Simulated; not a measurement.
# CrB2Mo2: what a guessed cell relaxes into

The task: take a trial cell of CrB2Mo2 to zero force and stress.

Computed with an electronic-structure code (DFT PBE, scalar-relativistic, plane waves, PAW, unless a step's input says otherwise).

2 further runs of the same task are left out: 1 that didn't finish, 1 set aside as unsound or not needed.

**1. The starting structure**

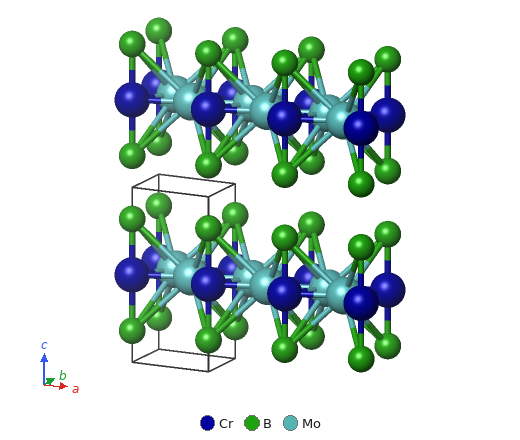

The starting structure, seen slightly off an axis (chromium blue, boron green, molybdenum teal). 3×1×2 cells are drawn. Atoms on the faces are drawn again on the opposite ones.

Coordinates:

```cif
data_structure
_symmetry_space_group_name_H-M 'P6/mmm'
_symmetry_Int_Tables_number 191
_cell_length_a 3.5061
_cell_length_b 3.5061
_cell_length_c 5.7873
_cell_angle_alpha 90.000
_cell_angle_beta 90.000
_cell_angle_gamma 120.000
_cell_volume 61.61
loop_
_atom_site_label
_atom_site_type_symbol
_atom_site_symmetry_multiplicity
_atom_site_Wyckoff_symbol
_atom_site_fract_x
_atom_site_fract_y
_atom_site_fract_z
_atom_site_occupancy
Cr1 Cr 1 b 0.00000 0.00000 0.50000 1
B1 B 2 e 0.00000 0.00000 0.81916 1
Mo1 Mo 2 d 0.33333 0.66667 0.50000 1
```

Recipe of the guess: random cell by space group and Wyckoff sites (P6/mmm, No. 191). Lengths come from tabulated atomic sizes and are only a guess.

**2. A first look at the guess**

Input file input.yaml:

```yaml
crystal:
  lattice:
    - [3.50612174, 0.0, 0.0]
    - [-1.75306087, 3.0363905, 0.0]
    - [0.0, 0.0, 5.78726614]
  atoms:
    - { symbol: Cr, position: [0.0, 0.0, 0.5], spin: 3.0 }
    - { symbol: B, position: [0.0, 0.0, 0.81916415] }
    - { symbol: B, position: [0.0, 0.0, 0.18083585] }
    - { symbol: Mo, position: [0.33333333, 0.66666667, 0.5] }
    - { symbol: Mo, position: [0.66666667, 0.33333333, 0.5] }
basis:
  ecutwfc: 420
kpoints:
  mp_grid: { grid: [6, 6, 4] }
hamiltonian:
  xc: pbe
scf:
  occupations: { method: gaussian, width: 0.1 }
  lower_state_search: "off"
output:
  forces: true
  stress: true
  eigenvalues: true
  populations: true
magnetization:
  spin_polarized: true
```

Run with:

```sh
dft run input.yaml --threads 1 --pin off --max-ram 2560MiB --backend cpu --events-out ev --progress --plain --runs-dir out
```

Standard output, cut to the lines that bear on the results:

```text
[...]
SCF converged after 18 iterations
Magnetization: -0.0000 μB (24.0000 up, 24.0000 down)
Absolute magnetization: 0.0000 μB (∫|ρ↑−ρ↓|, with the PAW one-centre terms)
Spin contamination: 0.0000 ħ² per cell (⟨S²⟩ above its minimum at these occupations)
Per-site moments (μB) at R_I (Å): [(-4.525609301994979e-6, 0.7619237498387132), (1.9151887686585654e-6, 0.7619237498387132), (1.9151887686680437e-6, 0.7619237498387134), (-2.0033620628915733e-6, 0.8350073868951234), (-2.0033620629132535e-6, 0.8350073868951234)]
Free energy (F): -13575.485018 eV
[...]
E sigma→0 (E₀):  -13575.478304 eV
Entropy (-TS):   -0.013429 eV (-2.686 meV/atom)
Fermi energy:    16.257106 eV
[...]
  atom   2  B      0.00000000     0.00000000     5.95334429
  atom   3  B      0.00000000     0.00000000    -5.95334429
  atom   4  Mo     0.00000000     0.00000000     0.00000000
  atom   5  Mo     0.00000000    -0.00000000     0.00000000
[...]
--- Stress (GPa, compression-positive) ---
      231.940730       0.000000       0.000000
       -0.000000     231.940730       0.000000
        0.000000       0.000000       8.649815
  P = ⅓ Tr σ = 157.5104 GPa (1575.104 kbar)
--- Band table (eV; the first three rows and the last of 42) ---
[...]
--- Löwdin populations: 5 sites ---
  site symbol       q [e]    m [muB]
     0     Cr     13.9743    -0.0000
     1      B      3.2506     0.0000
     2      B      3.2506     0.0000
     3     Mo     13.6470    -0.0000
     4     Mo     13.6470    -0.0000
  spilling = 0.004802 (of n_electrons = 48.000000)
```

It took 4.9 s on 1 thread of Intel Xeon 6975P-C (Granite Rapids), shared host; peak memory 0.4 GiB.

Per atom:

```csv
atom,Löwdin electrons
Cr1,13.97
B2,3.25
B3,3.25
Mo4,13.65
Mo5,13.65
```

The Löwdin counts miss 0.23 of the 48 electrons, which the atomic orbitals do not span, so they are no charges.

The probe gives pressure 157.5 GPa, largest force 5.95 eV/Å, gap on this mesh none (metal). A guess like this is first relaxed loosely on the coarse mesh.

[end of part 1 of 3]
